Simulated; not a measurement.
# CaPd4: what a guessed cell relaxes into, part 2 of 3

The task: take a trial cell of CaPd4 to zero force and stress.

DFT PBE, scalar-relativistic, plane waves, PAW.

## Step 3: Coarse relaxation

input.yaml reads:

```yaml
crystal:
  lattice:
    - [4.60431709, 0.0, 0.0]
    - [0.0, 4.60431709, 0.0]
    - [0.0, 0.0, 4.60431709]
  atoms:
    - { symbol: Ca, position: [0.5, 0.5, 0.5] }
    - { symbol: Pd, position: [0.0, 0.5, 0.5] }
    - { symbol: Pd, position: [0.5, 0.0, 0.5] }
    - { symbol: Pd, position: [0.5, 0.5, 0.0] }
    - { symbol: Pd, position: [0.0, 0.0, 0.0] }
basis:
  ecutwfc: 420
kpoints:
  mp_grid: { grid: [4, 4, 4] }
hamiltonian:
  xc: pbe
scf:
  occupations: { method: gaussian, width: 0.1 }
  lower_state_search: "off"
output:
  forces: true
  stress: true
  eigenvalues: true
relax:
  adjacent_minimum: "off"
  f_tol: 0.04
  max_steps: 70
  cell: { stress_tol: 0.4 }
```

Launch:

```bash
dft run input.yaml --threads 1 --pin off --max-ram 2048MiB --backend cpu --events-out ev --progress --plain --runs-dir out
```

What it wrote:

```text
Warning: RAYON_NUM_THREADS=1 ignored (pool sized by the plan → 1); use --threads N
Engine: dft, aarch64-unknown-linux-gnu
Pseudopotentials: kind: paw
Pseudopotential: Ca, paw, valence charge 10, recommended cutoff 420 eV (normal), Ca.paw
Pseudopotential: Pd, paw, valence charge 18, recommended cutoff 420 eV (normal), Pd.paw
Functional definition: PBE
  parameter kappa = 0.804
  parameter beta = 0.06672455060314922
  exchange = pbe_x(kappa = kappa, mu = beta*pi^2/3)
  correlation = pbe_c(beta = beta)
Crystal: 5 atoms, lattice volume = 97.610 Å³
Basis set: ecut = 420 eV, 1935 PW (Γ), exchange–correlation on 64×64×64 points (8 copies of the dense FFT grid, shifted against one another)
Bands: 50, of which v1, the nominal top of the filled ones, is band 41 counted from 1 (40 counted from 0)
Symmetry: 48 space group operations
Space group: Pm-3m (ITA 221), of the structure as read, at distance tolerance 4.6e-5 Å
k-points: 10 of 64
Non-local potential: Ca, projectors of the file, l = 0: 3, l = 1: 2, l = 2: 2
Non-local potential: Pd, projectors of the file, l = 0: 2, l = 1: 2, l = 2: 2, l = 3: 1
PAW form: soft (Blöchl's): semilocal exchange-correlation on the pseudo side does not see the compensation charge
PAW one-centre angular grid: Ca, 110 points (default); XC on 64 Gauss nodes
PAW one-centre angular grid: Pd, 590 points (default); XC on 64 Gauss nodes
Initial density: superposition of atomic densities (neutral atoms: chi_scale 0, normalization atom), corrected by the library's trained network
Initial wavefunctions: pseudopotential atomic-orbital guess
Functional: x = pbe(κ = 0.804, μ = 0.2195149727645171), c = pbe(β = 0.06672455060314922)
SCF iter   1: F=—  HF=-29703.544451 eV  |F-HF|=—  |Δ(HF+E_count)|=         —  Δρ=1.50e-2  dr2=4.93e-1  ethr=1.77e-3  ⟨swp⟩=6.7  Hψ=1983  notcnv=0  defer=4
preconditioner: auto → Resta (q_TF=auto, 2.650 Å⁻¹)  ε∞=9.8  [insulator: Δε(μ)=0.106 eV  Ē_g=8.795 eV  σ=0.100 eV  W_gap=0.53  n_scr=26 (ndim 8)  ℏωp=26.0 eV  f_vac=0.000  D(μ)=5.31/eV (n_scr^D=56)  ε∞_Penn≈9.8]
SCF iter   2: F=—  HF=-29703.498538 eV  |F-HF|=—  |Δ(HF+E_count)|=   4.59e-2  Δρ=5.28e-3  dr2=8.35e-2  ethr=6.02e-4  ⟨swp⟩=2.0  Hψ=615  notcnv=0  defer=33
preconditioner: auto → Kerker (q_TF=auto, 2.650 Å⁻¹)  [metal: Δε(μ)=0.091 eV  Ē_g=8.750 eV  σ=0.100 eV  W_gap=0.48  n_scr=26 (ndim 8)  ℏωp=26.0 eV  f_vac=0.000  D(μ)=6.16/eV (n_scr^D=80)]
SCF iter   3: F=—  HF=-29703.489023 eV  |F-HF|=—  |Δ(HF+E_count)|=   9.51e-3  Δρ=1.75e-3  dr2=1.04e-2  ethr=1.02e-4  ⟨swp⟩=1.2  Hψ=483  notcnv=0  defer=33
SCF iter   4: F=—  HF=-29703.487082 eV  |F-HF|=—  |Δ(HF+E_count)|=   1.94e-3  Δρ=6.15e-4  dr2=8.66e-4  ethr=1.26e-5  ⟨swp⟩=1.7  Hψ=530  notcnv=0  defer=33
SCF iter   5: F=—  HF=-29703.486901 eV  |F-HF|=—  |Δ(HF+E_count)|=   1.81e-4  Δρ=2.32e-4  dr2=7.59e-5  ethr=1.06e-6  ⟨swp⟩=2.1  Hψ=614  notcnv=0  defer=33
SCF iter   6: F=—  HF=-29703.487587 eV  |F-HF|=—  |Δ(HF+E_count)|=   6.86e-4  Δρ=6.80e-5  dr2=5.17e-6  ethr=9.26e-8  ⟨swp⟩=2.1  Hψ=660  notcnv=0  defer=33
SCF iter   7: F=—  HF=-29703.487588 eV  |F-HF|=—  |Δ(HF+E_count)|=   1.45e-6  Δρ=1.97e-5  dr2=6.62e-7  ethr=6.31e-9  ⟨swp⟩=2.0  Hψ=662  notcnv=0  defer=33
SCF iter   8: F=-29703.487588 eV  HF=-29703.487588 eV  |F-HF|=8.89e-9  |Δ(HF+E_count)|=   8.70e-8  Δρ=5.72e-6  dr2=2.80e-8  ethr=1.22e-10  ⟨swp⟩=9.6  Hψ=2067  notcnv=0
SCF 1 converged in 8 iterations: F = -29703.487588 eV  dr2 = 2.80e-8
relax step   1: F+E_penalty+E_count = -29703.48758841 eV  Δ(F+E_penalty+E_count) = +0.000e0 eV  max|allowed force component| = 6.006e-29 eV/Å  Δτ_max = 0.0000 Å  P = +9.639 GPa  Ω = 97.610 Å³  (8 SCF iters, dr2 threshold 1.00e-7 eV, accepted)
Crystal: 5 atoms, lattice volume = 106.902 Å³
Basis set: ecut = 420 eV, 2103 PW (Γ), exchange–correlation on 64×64×64 points (8 copies of the dense FFT grid, shifted against one another)
Initial density: handed on by an earlier stage of this run
Initial wavefunctions: those handed on with the density
iter 1 solved again at ethr=9.37e-4 eV; its pass at ethr=3.10e-3 eV (dr2=7.69e-1 eV) is discarded
SCF iter   1: F=—  HF=-29703.964228 eV  |F-HF|=—  |Δ(HF+E_count)|=         —  Δρ=1.83e-2  dr2=7.79e-1  ethr=9.37e-4  ⟨swp⟩=1.2  Hψ=2072  notcnv=0
preconditioner: auto → Kerker (q_TF=auto, 2.610 Å⁻¹)  [metal: Δε(μ)=0.106 eV  Ē_g=8.417 eV  σ=0.100 eV  W_gap=0.49  n_scr=26 (ndim 8)  ℏωp=24.9 eV  f_vac=0.000  D(μ)=4.31/eV (n_scr^D=32)]
SCF iter   2: F=—  HF=-29703.864851 eV  |F-HF|=—  |Δ(HF+E_count)|=   9.94e-2  Δρ=8.22e-3  dr2=2.00e-1  ethr=9.37e-4  ⟨swp⟩=2.0  Hψ=585  notcnv=0
preconditioner: auto → Resta (q_TF=auto, 2.610 Å⁻¹)  ε∞=9.9  [insulator: Δε(μ)=0.099 eV  Ē_g=8.347 eV  σ=0.100 eV  W_gap=0.50  n_scr=26 (ndim 8)  ℏωp=24.9 eV  f_vac=0.000  D(μ)=5.54/eV (n_scr^D=56)  ε∞_Penn≈9.9]
SCF iter   3: F=—  HF=-29703.830469 eV  |F-HF|=—  |Δ(HF+E_count)|=   3.44e-2  Δρ=2.00e-3  dr2=8.01e-3  ethr=2.44e-4  ⟨swp⟩=2.0  Hψ=715  notcnv=0
SCF iter   4: F=—  HF=-29703.828875 eV  |F-HF|=—  |Δ(HF+E_count)|=   1.59e-3  Δρ=4.07e-4  dr2=3.11e-4  ethr=9.77e-6  ⟨swp⟩=2.4  Hψ=778  notcnv=0  defer=1
SCF iter   5: F=—  HF=-29703.829274 eV  |F-HF|=—  |Δ(HF+E_count)|=   3.99e-4  Δρ=1.42e-4  dr2=2.43e-5  ethr=3.80e-7  ⟨swp⟩=2.4  Hψ=709  notcnv=0  defer=1
SCF iter   6: F=—  HF=-29703.829271 eV  |F-HF|=—  |Δ(HF+E_count)|=   2.70e-6  Δρ=4.70e-5  dr2=3.28e-6  ethr=2.96e-8  ⟨swp⟩=2.0  Hψ=690  notcnv=0  defer=1
SCF iter   7: F=-29703.829271 eV  HF=-29703.829271 eV  |F-HF|=5.75e-8  |Δ(HF+E_count)|=   2.04e-8  Δρ=9.63e-6  dr2=1.14e-7  ethr=6.10e-10  ⟨swp⟩=7.9  Hψ=1900  notcnv=0
SCF 2 converged in 7 iterations: F = -29703.829271 eV  dr2 = 1.14e-7
relax step   2: F+E_penalty+E_count = -29703.82927128 eV  Δ(F+E_penalty+E_count) = -3.417e-1 eV  max|allowed force component| = 7.636e-29 eV/Å  Δτ_max = 0.0000 Å  P = +2.809 GPa  Ω = 106.902 Å³  energy of the carried Pulay correction = -2.211e-3 eV  (7 SCF iters, dr2 threshold 5.00e-7 eV, accepted)
Crystal: 5 atoms, lattice volume = 111.253 Å³
Basis set: ecut = 420 eV, 2109 PW (Γ), exchange–correlation on 64×64×64 points (8 copies of the dense FFT grid, shifted against one another)
iter 1 solved again at ethr=1.95e-4 eV; its pass at ethr=3.10e-3 eV (dr2=1.60e-1 eV) is discarded
SCF iter   1: F=—  HF=-29703.899588 eV  |F-HF|=—  |Δ(HF+E_count)|=         —  Δρ=8.21e-3  dr2=1.61e-1  ethr=1.95e-4  ⟨swp⟩=1.7  Hψ=2231  notcnv=0
preconditioner: auto → Kerker (q_TF=auto, 2.593 Å⁻¹)  [metal: Δε(μ)=0.088 eV  Ē_g=8.162 eV  σ=0.100 eV  W_gap=0.45  n_scr=26 (ndim 8)  ℏωp=24.4 eV  f_vac=0.000  D(μ)=5.51/eV (n_scr^D=56)]
SCF iter   2: F=—  HF=-29703.880766 eV  |F-HF|=—  |Δ(HF+E_count)|=   1.88e-2  Δρ=3.77e-3  dr2=4.28e-2  ethr=1.95e-4  ⟨swp⟩=2.0  Hψ=543  notcnv=0
SCF iter   3: F=—  HF=-29703.874012 eV  |F-HF|=—  |Δ(HF+E_count)|=   6.75e-3  Δρ=9.42e-4  dr2=3.07e-3  ethr=5.22e-5  ⟨swp⟩=1.1  Hψ=501  notcnv=0
SCF iter   4: F=—  HF=-29703.873493 eV  |F-HF|=—  |Δ(HF+E_count)|=   5.19e-4  Δρ=2.76e-4  dr2=1.45e-4  ethr=3.75e-6  ⟨swp⟩=1.9  Hψ=607  notcnv=0
SCF iter   5: F=—  HF=-29703.873706 eV  |F-HF|=—  |Δ(HF+E_count)|=   2.12e-4  Δρ=9.26e-5  dr2=1.40e-5  ethr=1.76e-7  ⟨swp⟩=2.0  Hψ=669  notcnv=0
SCF iter   6: F=—  HF=-29703.873703 eV  |F-HF|=—  |Δ(HF+E_count)|=   2.37e-6  Δρ=3.41e-5  dr2=2.26e-6  ethr=1.71e-8  ⟨swp⟩=2.1  Hψ=718  notcnv=0
SCF iter   7: F=-29703.873703 eV  HF=-29703.873703 eV  |F-HF|=6.51e-8  |Δ(HF+E_count)|=   1.29e-7  Δρ=1.29e-5  dr2=2.56e-7  ethr=6.10e-10  ⟨swp⟩=5.8  Hψ=1823  notcnv=0
SCF 3 converged in 7 iterations: F = -29703.873703 eV  dr2 = 2.56e-7
relax step   3: F+E_penalty+E_count = -29703.87370335 eV  Δ(F+E_penalty+E_count) = -4.443e-2 eV  max|allowed force component| = 1.020e-29 eV/Å  Δτ_max = 0.0000 Å  P = +0.617 GPa  Ω = 111.253 Å³  energy of the carried Pulay correction = -3.179e-3 eV  (7 SCF iters, dr2 threshold 5.00e-7 eV, accepted)
Crystal: 5 atoms, lattice volume = 112.543 Å³
Basis set: ecut = 420 eV, 2205 PW (Γ), exchange–correlation on 64×64×64 points (8 copies of the dense FFT grid, shifted against one another)
iter 1 solved again at ethr=1.59e-5 eV; its pass at ethr=3.10e-3 eV (dr2=1.31e-2 eV) is discarded
SCF iter   1: F=—  HF=-29703.878041 eV  |F-HF|=—  |Δ(HF+E_count)|=         —  Δρ=2.36e-3  dr2=1.34e-2  ethr=1.59e-5  ⟨swp⟩=1.0  Hψ=1944  notcnv=0
preconditioner: auto → Kerker (q_TF=auto, 2.588 Å⁻¹)  [metal: Δε(μ)=0.074 eV  Ē_g=8.069 eV  σ=0.100 eV  W_gap=0.40  n_scr=26 (ndim 8)  ℏωp=24.3 eV  f_vac=0.001  D(μ)=6.20/eV (n_scr^D=56)]
SCF iter   2: F=—  HF=-29703.876499 eV  |F-HF|=—  |Δ(HF+E_count)|=   1.54e-3  Δρ=1.09e-3  dr2=3.59e-3  ethr=1.59e-5  ⟨swp⟩=1.0  Hψ=500  notcnv=0
SCF iter   3: F=—  HF=-29703.875943 eV  |F-HF|=—  |Δ(HF+E_count)|=   5.56e-4  Δρ=2.72e-4  dr2=2.67e-4  ethr=4.38e-6  ⟨swp⟩=1.0  Hψ=500  notcnv=0
SCF iter   4: F=—  HF=-29703.876102 eV  |F-HF|=—  |Δ(HF+E_count)|=   1.59e-4  Δρ=7.51e-5  dr2=1.24e-5  ethr=3.26e-7  ⟨swp⟩=2.0  Hψ=592  notcnv=0
SCF iter   5: F=—  HF=-29703.876100 eV  |F-HF|=—  |Δ(HF+E_count)|=   1.76e-6  Δρ=2.66e-5  dr2=1.10e-6  ethr=1.51e-8  ⟨swp⟩=2.2  Hψ=692  notcnv=0
SCF iter   6: F=-29703.876100 eV  HF=-29703.876100 eV  |F-HF|=5.44e-8  |Δ(HF+E_count)|=   1.61e-7  Δρ=9.37e-6  dr2=1.67e-7  ethr=6.10e-10  ⟨swp⟩=5.2  Hψ=1770  notcnv=0
SCF 4 converged in 6 iterations: F = -29703.876100 eV  dr2 = 1.67e-7
relax step   4: F+E_penalty+E_count = -29703.87609996 eV  Δ(F+E_penalty+E_count) = -2.397e-3 eV  max|allowed force component| = 2.114e-29 eV/Å  Δτ_max = 0.0000 Å  P = +0.055 GPa  Ω = 112.543 Å³  energy of the carried Pulay correction = -3.458e-3 eV  (6 SCF iters, dr2 threshold 5.00e-7 eV, accepted)
Basis set: ecut = 420 eV, 2205 PW (Γ), exchange–correlation on 72×72×72 points (8 copies of the dense FFT grid, shifted against one another)
Initial wavefunctions: pseudopotential atomic-orbital guess (no wavefunctions were taken with the density)
iter 1 solved again at ethr=2.39e-6 eV; its pass at ethr=3.10e-3 eV (dr2=1.96e-3 eV) is discarded
SCF iter   1: F=—  HF=-29703.877263 eV  |F-HF|=—  |Δ(HF+E_count)|=         —  Δρ=4.66e-4  dr2=6.89e-6  ethr=2.39e-6  ⟨swp⟩=2.5  Hψ=2989  notcnv=0
eigensolver tolerance schedule: the retry pair's looser diagonalisation over-reported the residual by 283.26 of it (diagonalisation noise at 0.28 of the residual, at the tolerance the schedule requests for it); recorded, not acted on — ethr = c·dr2/N_el stays at c = 1.0e-1
preconditioner: auto → Kerker (q_TF=auto, 2.588 Å⁻¹)  [metal: Δε(μ)=0.069 eV  Ē_g=8.051 eV  σ=0.100 eV  W_gap=0.37  n_scr=26 (ndim 8)  ℏωp=24.3 eV  f_vac=0.001  D(μ)=6.42/eV (n_scr^D=80)]
SCF iter   2: F=—  HF=-29703.878671 eV  |F-HF|=—  |Δ(HF+E_count)|=   1.41e-3  Δρ=2.38e-4  dr2=1.85e-6  ethr=8.41e-9  ⟨swp⟩=2.0  Hψ=849  notcnv=0
SCF iter   3: F=—  HF=-29703.879103 eV  |F-HF|=—  |Δ(HF+E_count)|=   4.33e-4  Δρ=1.18e-5  dr2=4.11e-8  ethr=2.26e-9  ⟨swp⟩=2.0  Hψ=709  notcnv=0
SCF iter   4: F=—  HF=-29703.879104 eV  |F-HF|=—  |Δ(HF+E_count)|=   6.85e-7  Δρ=2.86e-6  dr2=1.48e-8  ethr=5.02e-11  ⟨swp⟩=2.3  Hψ=751  notcnv=0
iter 5 did not close the SCF: its close was put off for the readings that it lacked (scf_convergence_deferred on its scf_iter line)
SCF iter   5: F=-29703.879104 eV  HF=-29703.879104 eV  |F-HF|=1.71e-10  |Δ(HF+E_count)|=   1.02e-9  Δρ=1.02e-6  dr2=1.86e-9  ethr=1.81e-11  ⟨swp⟩=1.8  Hψ=615  notcnv=0
SCF iter   6: F=-29703.879104 eV  HF=-29703.879104 eV  |F-HF|=1.02e-10  |Δ(HF+E_count)|=  3.17e-10  Δρ=3.60e-7  dr2=3.46e-10  ethr=2.27e-12  ⟨swp⟩=2.7  Hψ=1466  notcnv=0
SCF 5 converged in 6 iterations: F = -29703.879104 eV  dr2 = 3.46e-10
relax step   5: F+E_penalty+E_count = -29703.87910415 eV  Δ(F+E_penalty+E_count) = -3.004e-3 eV  max|allowed force component| = 1.399e-29 eV/Å  Δτ_max = 0.0000 Å  P = +0.093 GPa  Ω = 112.543 Å³  stress off target by 9.25e-2 GPa  SCF on the basis re-selected at this cell (its energy is not comparable with the rows above)  (6 SCF iters)
basis re-selected at this cell: Δ(F+E_penalty+E_count) = -3.004e-3 eV, ΔP = +0.038 GPa vs the last step (what re-selecting the basis moved, of the pressure what is left beyond the Pulay correction that the steps carried, after the strain that the cell walked since its last selection, with what the two solves' SCF thresholds leave and, on support functions, any second-order correction that the steps lacked; it is no measure of the basis error at this ecutwfc). The dense FFT grid was sized anew with the basis: this SCF ran on 36×36×36 points, the steps before it on 32×32×32, so part of this shift can come from that change (see relax.cell in the input reference). This SCF's stress stands 9.25e-2 GPa from its target on what of the cell is left free (relax.cell.stress_tol is 4.00e-1 GPa) and its largest allowed force component is 1.40e-29 eV/Å (relax.f_tol is 4.00e-2 eV/Å): within both
SCF converged after 6 iterations
Free energy (F): -29703.879104 eV
Harris-Foulkes:  -29703.879104 eV  (|F-HF|=1.02e-10)
Internal energy: -29703.846994 eV  (E = F + TS)
E sigma→0 (E₀):  -29703.863049 eV
Entropy (-TS):   -0.032110 eV (-6.422 meV/atom)
Fermi energy:    10.389961 eV
--- Per-component energies (eV) ---
  E_band       = -1240.723067
  E_kinetic    = 2348.313766
  E_local      = -10778.024552  (includes V_loc(G=0)·N_el)
  E_nonlocal   = 945.719178
  E_hartree    = 4325.654936
  E_xc         = -806.678218
  E_vxc        = -1010.064042  (∫ρ·V_xc dr)
  E_paw        = -15869.741644  (= ΣΔE_a)
  E_vpaw       = -1397.979068  (= ΣTr[D̂ρ^β])
  E_aug_tail   = 0.000720  (compensation charges beyond the density's cutoff)
  E_ewald      = -9869.091180
  E_smearing   = -0.032110  (= −TS)
  E_closure    = 0.000000  (closes the sum)
  Σ components = -29703.879104   (vs F -29703.879104, Δ=0.00e0)
--- Forces (eV/Å), atoms counted from 1 ---
  atom   1  Ca     0.00000000     0.00000000    -0.00000000
  atom   2  Pd    -0.00000000     0.00000000     0.00000000
  atom   3  Pd    -0.00000000     0.00000000    -0.00000000
  atom   4  Pd    -0.00000000    -0.00000000    -0.00000000
  atom   5  Pd    -0.00000000     0.00000000     0.00000000
  max |Σ_I F_I| component: 7.89e-30 eV/Å
--- Stress (GPa, compression-positive) ---
        0.092526      -0.000000       0.000000
       -0.000000       0.092526      -0.000000
        0.000000      -0.000000       0.092526
  P = ⅓ Tr σ = 0.0925 GPa (0.925 kbar)
--- Band table (eV; the first three rows and the last of 10) ---
  k-point 0: bands = ["-72.6853", "-72.6828", "-72.6828", "-72.1547", "-38.7641", "-38.7641", "-38.7641", "-38.3475", "-38.3475", "-38.3475", "-38.3447", "-38.3447", "-38.3447", "-37.9060", "-37.9060", "-37.9060", "-28.5370", "-9.7489", "-9.7489", "-9.7489", "6.5167", "7.2860", "7.2860", "7.2860", "7.8541", "7.8541", "8.0321", "8.2055", "8.2055", "8.9482", "8.9482", "8.9482", "9.6463", "9.6463", "9.6463", "9.9852", "10.0655", "10.0655", "10.3548", "10.3548", "10.3548", "13.3781", "13.3781", "13.3781", "13.8353", "13.8353", "16.2269", "17.5730", "17.5730", "17.5730"]
  k-point 1: bands = ["-72.6850", "-72.6831", "-72.6828", "-72.1547", "-38.7665", "-38.7640", "-38.7640", "-38.3476", "-38.3471", "-38.3471", "-38.3451", "-38.3451", "-38.3447", "-37.9062", "-37.9061", "-37.9061", "-28.5237", "-9.8389", "-9.7525", "-9.7525", "6.9670", "7.3489", "7.5570", "7.5570", "7.8679", "7.9866", "8.2924", "8.4136", "8.4817", "8.8621", "9.0783", "9.0783", "9.2621", "9.2621", "9.6466", "9.8345", "9.9518", "10.0402", "10.0402", "10.0485", "10.3556", "11.1835", "13.7069", "14.1207", "14.1207", "14.8089", "16.8818", "16.8818", "17.1019", "17.5345"]
  k-point 2: bands = ["-72.6845", "-72.6836", "-72.6828", "-72.1547", "-38.7689", "-38.7639", "-38.7639", "-38.3478", "-38.3463", "-38.3463", "-38.3460", "-38.3460", "-38.3448", "-37.9064", "-37.9061", "-37.9061", "-28.5102", "-9.9272", "-9.7561", "-9.7561", "7.4196", "7.7008", "7.8807", "8.0458", "8.0552", "8.0552", "8.2845", "8.6412", "8.6412", "8.7103", "8.7684", "9.3147", "9.3147", "9.3351", "9.5075", "9.5917", "9.6468", "9.6977", "9.6977", "9.9419", "10.0346", "10.3565", "13.5712", "15.1263", "15.1263", "15.2475", "16.1432", "16.1861", "16.1861", "17.4976"]
  k-point 9: bands = ["-72.6836", "-72.6836", "-72.6836", "-72.1547", "-38.8080", "-38.7492", "-38.7492", "-38.3562", "-38.3562", "-38.3562", "-38.3366", "-38.3366", "-38.3366", "-37.9060", "-37.9060", "-37.9060", "-28.4569", "-9.9414", "-9.9414", "-9.9414", "7.9117", "7.9117", "7.9117", "8.0261", "8.6592", "8.6592", "8.6592", "9.0366", "9.0366", "9.0366", "9.2376", "9.2376", "9.7792", "9.7792", "9.7792", "9.9598", "9.9598", "9.9598", "10.2354", "10.2354", "11.2158", "11.2158", "11.2158", "12.8424", "13.6403", "13.6403", "13.6403", "13.9454", "15.1276", "15.1276"]
--- Relaxed structure (4 steps of the walk, 4 accepted, 1 SCFs on fresh bases) ---
  F+E_penalty+E_count = -29703.87910415 eV   max|allowed force component| = 1.399e-29 eV/Å   (the final SCF, on the basis selected at the relaxed cell)
  cell:  # Å, volume = 112.5427 Å³
    - [4.8280568927316905, 1.7955284377360166e-33, 2.5679065925163143e-34]
    - [-2.5879683627703473e-34, 4.8280568927316905, -3.851859888774472e-34]
    - [5.135813185032629e-34, -3.851859888774472e-34, 4.8280568927316905]
  atoms:
    - { symbol: Ca, position: [0.5, 0.5, 0.5] }
    - { symbol: Pd, position: [1.308585602061139e-46, 0.5, 0.5] }
    - { symbol: Pd, position: [0.5, -1.6992944329843274e-36, 0.5] }
    - { symbol: Pd, position: [0.5, 0.5, 1.045719651117998e-36] }
    - { symbol: Pd, position: [6.625832826181727e-47, 9.150046948614004e-37, 2.7885857362871903e-36] }
```

Run time: 16 s. Hardware: 1 thread of Arm Neoverse V1, shared host; peak memory 0.37 GiB.

The steps of the relaxation:

```
step  E - E(step 1) (eV/cell)  largest force component (eV/Å)  pressure (GPa)  volume (Å³)
   1                   0.0000                          0.0000            9.64        97.61
   2                  -0.3417                          0.0000            2.81       106.90
   3                  -0.3861                          0.0000            0.62       111.25
   4                  -0.3885                          0.0000            0.05       112.54
   5                  -0.3915                          0.0000            0.09       112.54
```

Step 1 is the start. Step 5 repeats the geometry before it on a plane-wave basis chosen anew for that cell, so its energy need not be comparable with the rows above.

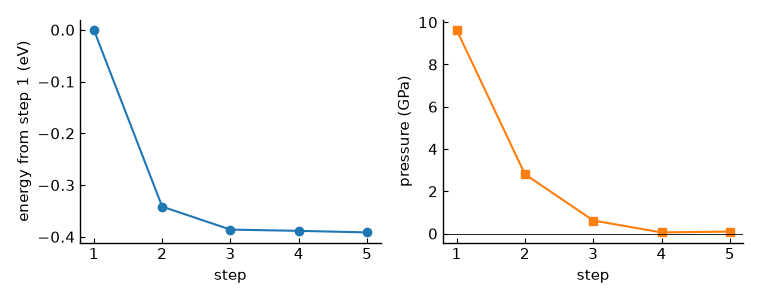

Energy and pressure along the relaxation.

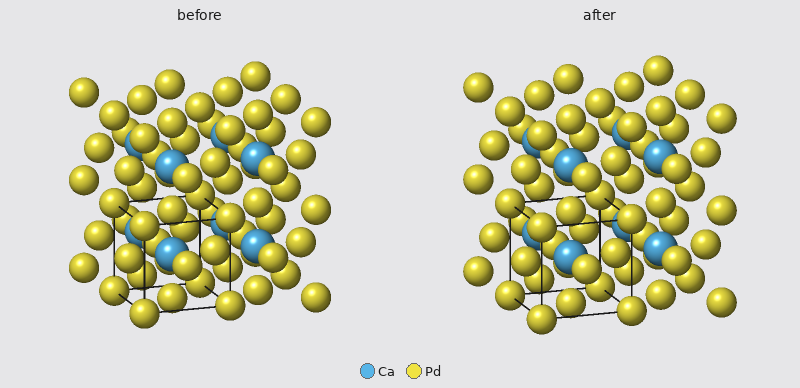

Before and after, at one scale.

|  | before | after | change |
| --- | --- | --- | --- |
| a (Å) | 4.604 | 4.828 | +4.9 % |
| b (Å) | 4.604 | 4.828 | +4.9 % |
| c (Å) | 4.604 | 4.828 | +4.9 % |
| volume (Å³/atom) | 19.52 | 22.51 | +15.3 % |
| shortest distance (Å) | 2.302 | 2.414 | +4.9 % |
| space group (0.01 Å) | Pm-3m | Pm-3m | same |

The run keeps the 48 symmetry operations of the start, so it could not have lowered the symmetry.

[end of part 2 of 3]
